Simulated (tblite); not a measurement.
C₆H₁₀AlN₃: geometry relaxation (part 1 of 2)

The run: geometry relaxation of C₆H₁₀AlN₃. Method and program: GFN2-xTB geometry optimisation, gas phase (tblite 0.8.0).

It belongs to a series of runs on one base structure; here: H on C replaced by CN.

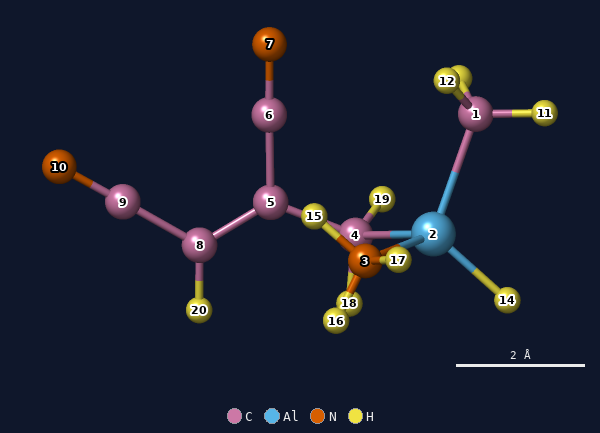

*The structure as given in the input (ball-and-stick view, seen at a tilt; atoms are numbered from 1 in the order of the input). Sticks mark near contacts.*

Bond lengths as drawn: Al–C 2.01 Å, Al–H 1.59 Å, Al–N 1.91 Å, C–C 1.31 to 1.48 Å, C–H 1.08 to 1.13 Å, C–N 1.18 Å and H–N 1.04 to 1.07 Å.

### Input
```
{"job": {"kind": "relax", "xc": "GFN2-xTB", "basis": "xTB"}, "charge": 0, "multiplicity": 1}
C      2.111600     0.952400    -1.293100
Al     1.524800    -0.545000    -0.094200
N      1.080200     0.116100     1.641600
C     -0.184400    -1.211900    -0.905400
C     -1.321800    -0.355000    -0.504100
C     -1.226600     1.039700    -0.915500
N     -1.127900     2.161700    -1.250200
C     -2.374000    -0.767500     0.158600
C     -3.390300     0.211800     0.445900
N     -4.237200     1.001600     0.678600
H      3.164800     0.840500    -1.553900
H      1.964500     1.918700    -0.807900
H      1.516300     0.959800    -2.234900
H      2.558400    -1.747400    -0.072000
H      0.313600     0.846900     1.517500
H      0.668700    -0.605800     2.280200
H      1.884500     0.527400     2.149300
H     -0.355100    -2.266400    -0.534800
H     -0.108400    -1.264700    -1.995500
H     -2.467000    -1.802100     0.467400
```

The first line tells a small driver script what to run in tblite; the rest is the geometry in Å.

Hardware: 1 CPU thread, shared host.

Launched with:
```bash
OMP_NUM_THREADS=1 python <driver script> task.json out
```

### What the program printed
```
step      E/eV     max force
  0    -751.99939    3.777
  1    -751.91107    9.723
  2    -752.39260    2.702
  3    -752.52625    1.079
  4    -752.58484    0.713
  5    -752.64239    1.415
  6    -752.63449    2.772
  7    -752.68189    0.358
  8    -752.69942    0.380
  9    -752.72927    0.834
 10    -752.74337    0.655
 11    -752.75755    0.256
 12    -752.76805    0.468
 13    -752.77728    0.499
 14    -752.78305    0.236
 15    -752.78738    0.196
 16    -752.79176    0.314
 17    -752.79605    0.358
 18    -752.79998    0.209
 19    -752.80354    0.192
 20    -752.80632    0.197
 21    -752.80837    0.201
 22    -752.81027    0.106
 23    -752.81278    0.165
 24    -752.81614    0.262
 25    -752.81948    0.306
 26    -752.82173    0.172
 27    -752.82297    0.087
 28    -752.82407    0.152
 29    -752.82541    0.211
 30    -752.82661    0.157
 31    -752.82762    0.078
 32    -752.82869    0.122
 33    -752.83015    0.229
 34    -752.83199    0.273
 35    -752.83389    0.194
 36    -752.83554    0.138
 37    -752.83697    0.222
 38    -752.83841    0.225
 39    -752.83979    0.159
 40    -752.84105    0.089
 41    -752.84235    0.177
 42    -752.84380    0.235
 43    -752.84527    0.180
 44    -752.84667    0.087
 45    -752.84818    0.144
 46    -752.84998    0.257
 47    -752.85198    0.255
 48    -752.85388    0.132
 49    -752.85559    0.080
 50    -752.85717    0.172
 51    -752.85853    0.176
 52    -752.85957    0.083
 53    -752.86047    0.060
 54    -752.86156    0.158
 55    -752.86288    0.213
 56    -752.86428    0.197
 57    -752.86573    0.090
 58    -752.86780    0.214
 59    -752.86973    0.318
 60    -752.87234    0.310
 61    -752.87489    0.173
 62    -752.87733    0.121
 63    -752.87942    0.232
 64    -752.88106    0.295
 65    -752.88261    0.184
 66    -752.88401    0.101
 67    -752.88543    0.189
 68    -752.88745    0.333
 69    -752.88987    0.350
 70    -752.89189    0.182
 71    -752.89347    0.107
 72    -752.89486    0.188
 73    -752.89700    0.276
 74    -752.89893    0.206
 75    -752.90003    0.114
 76    -752.90058    0.106
 77    -752.90116    0.111
 78    -752.90176    0.083
 79    -752.90329    0.125
 80    -752.90429    0.198
 81    -752.90618    0.238
 82    -752.90771    0.159
 83    -752.90892    0.066
 84    -752.90966    0.109
 85    -752.91032    0.131
 86    -752.91101    0.120
 87    -752.91175    0.088
 88    -752.91244    0.066
 89    -752.91304    0.106
 90    -752.91367    0.137
 91    -752.91449    0.110
 92    -752.91567    0.093
 93    -752.91681    0.061
 94    -752.91758    0.074
 95    -752.91805    0.047
 96    -752.91843    0.049
 97    -752.91888    0.061
 98    -752.91943    0.074
 99    -752.92014    0.067
100    -752.92113    0.061
101    -752.92239    0.084
102    -752.92409    0.101
103    -752.92670    0.140
104    -752.93016    0.140
105    -752.93240    0.231
106    -752.91804    0.927
107    -752.93649    0.573
108    -752.93557    0.511
109    -752.93988    0.185
110    -752.94129    0.172
111    -752.94310    0.250
112    -752.94561    0.128
113    -752.95032    0.230
114    -752.95420    0.285
115    -752.95804    0.184
116    -752.96065    0.093
117    -752.96251    0.091
118    -752.96412    0.095
119    -752.96578    0.122
120    -752.96758    0.125
121    -752.96949    0.123
122    -752.97170    0.141
123    -752.97414    0.122
124    -752.97783    0.110
125    -752.97975    0.094
126    -752.98154    0.110
127    -752.98301    0.096
128    -752.98437    0.087
129    -752.98568    0.058
130    -752.98654    0.060
131    -752.98737    0.053
132    -752.98802    0.057
133    -752.98872    0.055
134    -752.98950    0.052
135    -752.99040    0.068
136    -752.99144    0.082
137    -752.99289    0.076
138    -752.99459    0.080
139    -752.99616    0.117
140    -752.99735    0.082
141    -752.99809    0.099
142    -752.99851    0.078
143    -752.99888    0.076
144    -752.99933    0.056
145    -752.99978    0.056
146    -753.00019    0.092
147    -753.00063    0.117
148    -753.00126    0.111
149    -753.00183    0.087
150    -753.00251    0.067
151    -753.00318    0.047
152    -753.00378    0.053
153    -753.00423    0.041
154    -753.00466    0.070
155    -753.00505    0.046
156    -753.00556    0.051
157    -753.00620    0.062
158    -753.00701    0.090
159    -753.00802    0.117
160    -753.00921    0.108
161    -753.01028    0.127
162    -753.01073    0.098
163    -753.01143    0.071
164    -753.01205    0.087
165    -753.01265    0.055
166    -753.01297    0.043
167    -753.01322    0.030
168    -753.01337    0.030
169    -753.01350    0.027
170    -753.01364    0.039
171    -753.01389    0.052
172    -753.01423    0.054
173    -753.01459    0.090
174    -753.01490    0.087
175    -753.01515    0.093
176    -753.01537    0.063
177    -753.01560    0.055
178    -753.01578    0.030
179    -753.01591    0.046
180    -753.01599    0.018
181    -753.01606    0.016
182    -753.01611    0.017
183    -753.01617    0.024
184    -753.01621    0.036
185    -753.01626    0.036
186    -753.01633    0.030
187    -753.01639    0.017
188    -753.01643    0.017
189    -753.01646    0.022
190    -753.01649    0.029
191    -753.01653    0.029
192    -753.01657    0.027
193    -753.01661    0.019
194    -753.01666    0.014
195    -753.01670    0.013
196    -753.01674    0.013
197    -753.01678    0.011
198    -753.01680    0.009
```

### Trajectory as extended XYZ (Å, eV, eV/Å), 11 of the 199 frames kept, from step=0 to step=198
```
20
Properties=species:S:1:pos:R:3:forces:R:3 step=0 energy=-751.99939
C     2.1116    0.9524   -1.2931   -0.5090  -0.3140   0.3290
Al    1.5248   -0.5450   -0.0942    1.3680  -0.4540  -2.3940
N     1.0802    0.1161    1.6416   -1.2010   0.5220   1.5560
C    -0.1844   -1.2119   -0.9054   -0.7870  -0.8340   0.6860
C    -1.3218   -0.3550   -0.5041    2.3440   1.3010  -2.1080
C    -1.2266    1.0397   -0.9155    0.1910   2.0170  -0.7360
N    -1.1279    2.1617   -1.2502   -0.3120  -3.2640   1.0470
C    -2.3740   -0.7675    0.1586   -2.8040   0.6070   1.4780
C    -3.3903    0.2118    0.4459   -2.0400   1.1820   0.8330
N    -4.2372    1.0016    0.6786    2.7470  -2.4830  -0.7470
H     3.1648    0.8405   -1.5539   -0.0690   0.2170  -0.0930
H     1.9645    1.9187   -0.8079    0.2100   0.3510  -0.3080
H     1.5163    0.9598   -2.2349    0.4940   0.0880   0.5610
H     2.5584   -1.7474   -0.0720   -0.3120   0.2030   0.5860
H     0.3136    0.8469    1.5175    1.1010  -0.6920   0.2020
H     0.6687   -0.6058    2.2802    0.3420   0.5070  -0.4470
H     1.8845    0.5274    2.1493   -0.5080  -0.0340  -0.2950
H    -0.3551   -2.2664   -0.5348   -0.1440   0.7150  -0.4200
H    -0.1084   -1.2647   -1.9955    0.2000   0.1440   0.2050
H    -2.4670   -1.8021    0.4674   -0.3090   0.2210   0.0670
20
Properties=species:S:1:pos:R:3:forces:R:3 step=20 energy=-752.80632
C     2.2027    1.0143   -1.2937   -0.0260  -0.0440   0.0140
Al    1.5967   -0.5820   -0.2719    0.1000  -0.0040   0.0200
N     1.0705    0.0999    1.6189   -0.0220   0.0480  -0.0120
C    -0.2383   -1.2960   -0.8925   -0.0830   0.0250  -0.0530
C    -1.3462   -0.3969   -0.5624   -0.0580   0.0080  -0.0040
C    -1.2225    0.9580   -0.9672   -0.0550  -0.1820   0.0530
N    -1.1306    2.0679   -1.2374    0.0400   0.1310  -0.0670
C    -2.4423   -0.7207    0.1745    0.0150  -0.0120   0.0130
C    -3.4376    0.2061    0.5022   -0.0080   0.0420   0.0450
N    -4.2665    0.9531    0.7826    0.0670  -0.0590  -0.0040
H     3.2508    0.9946   -1.6109   -0.0310  -0.0120   0.0610
H     2.0409    1.9892   -0.8174    0.0200  -0.0470  -0.0280
H     1.6139    1.0397   -2.2210    0.0330   0.0760  -0.0130
H     2.5074   -1.7286    0.2170    0.0160  -0.0360   0.0430
H     0.3737    0.8341    1.5069   -0.0490   0.0540   0.0320
H     0.6851   -0.6122    2.2375   -0.0050  -0.0120  -0.0420
H     1.8725    0.5110    2.0916    0.0300  -0.0060  -0.0310
H    -0.4993   -2.3289   -0.6448    0.0320  -0.0070   0.0430
H    -0.0427   -1.2632   -1.9739   -0.0370   0.0410  -0.0360
H    -2.5933   -1.7289    0.5396    0.0220  -0.0040  -0.0350
20
Properties=species:S:1:pos:R:3:forces:R:3 step=40 energy=-752.84105
C     2.2682    0.9920   -1.2809   -0.0110   0.0110   0.0070
Al    1.5403   -0.5778   -0.2997    0.0740   0.0410  -0.0020
N     1.0003    0.1994    1.5516   -0.0090  -0.0140   0.0220
C    -0.2793   -1.3015   -0.9651    0.0660  -0.0050  -0.0100
C    -1.3707   -0.4134   -0.5700   -0.0330  -0.0230  -0.0790
C    -1.2570    0.9311   -0.9976   -0.0160   0.0400  -0.0090
N    -1.1416    2.0223   -1.3308   -0.0030   0.0450  -0.0050
C    -2.4284   -0.7624    0.2048    0.0260   0.0000   0.0430
C    -3.3987    0.1571    0.6067   -0.0330   0.0140   0.0200
N    -4.2013    0.9103    0.9393   -0.0150   0.0130   0.0430
H     3.3391    0.9482   -1.5052   -0.0320  -0.0500   0.0130
H     2.1138    1.9391   -0.7491   -0.0040   0.0030  -0.0070
H     1.7613    1.1200   -2.2455    0.0310  -0.0090   0.0070
H     2.3955   -1.7076    0.3376   -0.0200  -0.0070   0.0020
H     0.3274    0.9630    1.6031    0.0070  -0.0020  -0.0440
H     0.6538   -0.5695    2.1227   -0.0270   0.0000   0.0330
H     1.8680    0.5201    1.9769   -0.0100   0.0110  -0.0110
H    -0.5221   -2.3377   -0.7121    0.0410  -0.0260  -0.0290
H    -0.1272   -1.2394   -2.0508    0.0050  -0.0110  -0.0280
H    -2.5463   -1.7826    0.5420   -0.0360  -0.0300   0.0340
20
Properties=species:S:1:pos:R:3:forces:R:3 step=59 energy=-752.86973
C     2.3625    0.9638   -1.2231    0.0300  -0.0390  -0.0190
Al    1.4618   -0.5559   -0.3068   -0.0010  -0.0790  -0.0410
N     0.8730    0.2725    1.5073   -0.0070   0.0150  -0.0290
C    -0.3101   -1.2770   -1.1160    0.0800   0.0210   0.0000
C    -1.4060   -0.4371   -0.6442    0.0130  -0.0100  -0.0040
C    -1.3638    0.9084   -1.0800    0.0290   0.3160  -0.0180
N    -1.2796    2.0083   -1.4013   -0.0420  -0.2130   0.0340
C    -2.3612   -0.8087    0.2452   -0.0460  -0.0010   0.0550
C    -3.2889    0.0850    0.7829    0.0210  -0.0020   0.0580
N    -4.0322    0.8131    1.2734   -0.0260   0.0150  -0.0130
H     3.4410    0.7714   -1.2997   -0.0620   0.0410  -0.0170
H     2.2627    1.9430   -0.7389   -0.0070  -0.0370  -0.0170
H     2.0083    1.1067   -2.2529    0.0300  -0.0230   0.0820
H     2.2202   -1.7185    0.3991   -0.0030   0.0270  -0.0110
H     0.2545    1.0831    1.4719    0.0190  -0.0220  -0.0020
H     0.4772   -0.4048    2.1587   -0.0040   0.0310  -0.0380
H     1.7663    0.5768    1.8924   -0.0600   0.0150   0.0210
H    -0.4931   -2.3333   -0.8938   -0.0060   0.0210  -0.0260
H    -0.1890   -1.1583   -2.1983    0.0650  -0.0250  -0.0330
H    -2.4088   -1.8278    0.6018   -0.0220  -0.0520   0.0170
20
Properties=species:S:1:pos:R:3:forces:R:3 step=79 energy=-752.90329
C     2.5053    0.8324   -1.1500   -0.0280  -0.0050   0.0120
Al    1.4312   -0.6097   -0.3065    0.0300   0.0010   0.0290
N     0.7006    0.3946    1.3722   -0.0090   0.0160   0.0260
C    -0.3152   -1.1876   -1.2622   -0.0330  -0.0070  -0.0380
C    -1.3989   -0.4220   -0.6546    0.0210   0.0180   0.0010
C    -1.5001    0.9259   -1.0796   -0.0130  -0.0020  -0.0050
N    -1.5635    2.0099   -1.4492    0.0130   0.0190   0.0370
C    -2.2212   -0.8587    0.3379   -0.0330  -0.0310  -0.0120
C    -3.0915   -0.0157    1.0322   -0.0390   0.0130   0.0470
N    -3.7719    0.6729    1.6562    0.0730  -0.0630  -0.0790
H     3.5764    0.6200   -1.0880    0.0400   0.0100   0.0000
H     2.3646    1.8235   -0.7034    0.0150   0.0180  -0.0060
H     2.2881    0.9586   -2.2150   -0.0020  -0.0120  -0.0410
H     2.0403   -1.7952    0.4911   -0.0480   0.0250   0.0130
H     0.1335    1.2148    1.1540    0.0130  -0.0070  -0.0230
H     0.1662   -0.1823    2.0213    0.0080  -0.0120  -0.0270
H     1.5273    0.7225    1.8690   -0.0040  -0.0130   0.0060
H    -0.4811   -2.2660   -1.1751   -0.0150   0.0190   0.0240
H    -0.2008   -0.9320   -2.3212    0.0070  -0.0050  -0.0020
H    -2.1944   -1.8954    0.6485    0.0040   0.0190   0.0360
```

Timing: the GFN2-xTB geometry optimisation behind this (20 atoms in its input) took 2 s of wall time on one thread of Arm Neoverse V1, with a peak memory of 0.18 GiB. The machine was shared with other jobs, which can slow a run.
